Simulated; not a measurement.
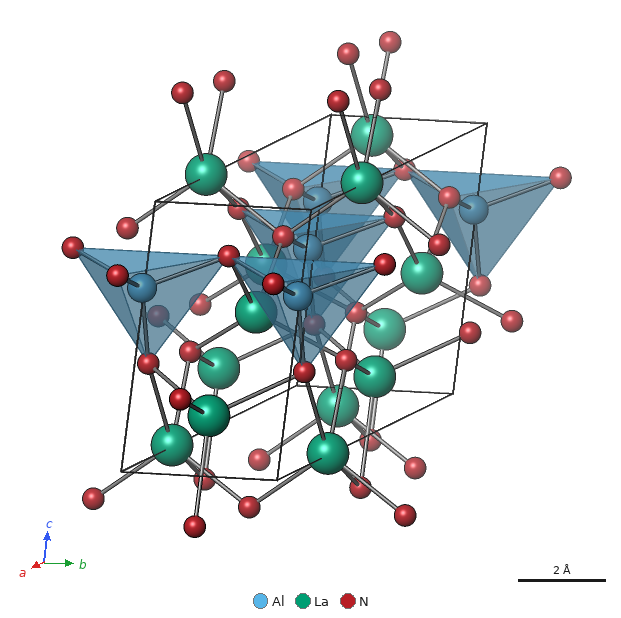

This polyhedral model is shown slightly off an axis. Lines trace the edges of the conventional unit cell. Some neighbours outside the box are added.

La$_{3}$AlN$_{4}$, space group Cm (No. 8), a = 12.904 Å, b = 3.780 Å, c = 6.429 Å, α = 90.00°, β = 112.90°, γ = 90.00°. The structure was taken from a structure type filled with these elements by a generator (whether the compound takes this form wasn't checked). Earlier steps of the study, as a rule a relaxation of our own, may have changed the cell and positions, so they can lie some per cent off the listed ones. A calculation with the program used it as input.

This one geometry was computed with an electronic-structure code (DFT, plane waves, PAW) at five levels of theory: r2SCAN, PBE0, PBE, PBE with spin-orbit coupling and HSE06. It was relaxed beforehand with r2SCAN.

Which level gives the highest pressure at this volume, and what does that say about its equilibrium volume?

Highest: PBE (1.1 GPa) and PBE with spin-orbit coupling (1.0 GPa), which points to the largest equilibrium volume. Lowest, with the smallest volume: PBE0 (-0.8 GPa) and HSE06 (-0.9 GPa). Levels within 0.5 GPa of each other can't be told apart.

How does the band gap change with the level of theory?

PBE with spin-orbit coupling: a gap of 0.53 eV, indirect; PBE: a gap of 0.56 eV, indirect; r2SCAN: a gap of 0.85 eV, indirect; HSE06: a gap of 1.44 eV, indirect; PBE0: a gap of 2.12 eV, indirect.

Collect the results in a table.

| level | cutoff (eV) | k-mesh of the run's cell | gap (eV) | pressure (GPa) |
| --- | --- | --- | --- | --- |
| r2SCAN | 500 | 8×8×4 | 0.85 | 0.0 |
| PBE0 | 420 | 4×4×4 | 2.12 | -0.8 |
| PBE | 420 | 8×8×4 | 0.56 | 1.1 |
| PBE with spin-orbit coupling | 420 | 8×8×4 | 0.53 | 1.0 |
| HSE06 | 420 | 4×4×4 | 1.44 | -0.9 |

Gaps are taken on the k-mesh, the band path or extra points of each run.

Time and hardware: 5 timed runs behind this (inputs of 8 atoms) took 16 s to 3.9 min of wall time each (median 1.8 min), on 4 threads of Arm Neoverse V2. For example: PBE band structure, 16 s; r2SCAN single point, 30 s; HSE06 single point, 3.8 min; PBE0 single point, 3.9 min. Launch command: `dft run input.yaml --threads 4 --pin off --max-ram 6451MiB --backend cpu --events-out ev --progress --plain --runs-dir out`. Each time covers all that its run computed. The hosts were shared, and the program was a development build.
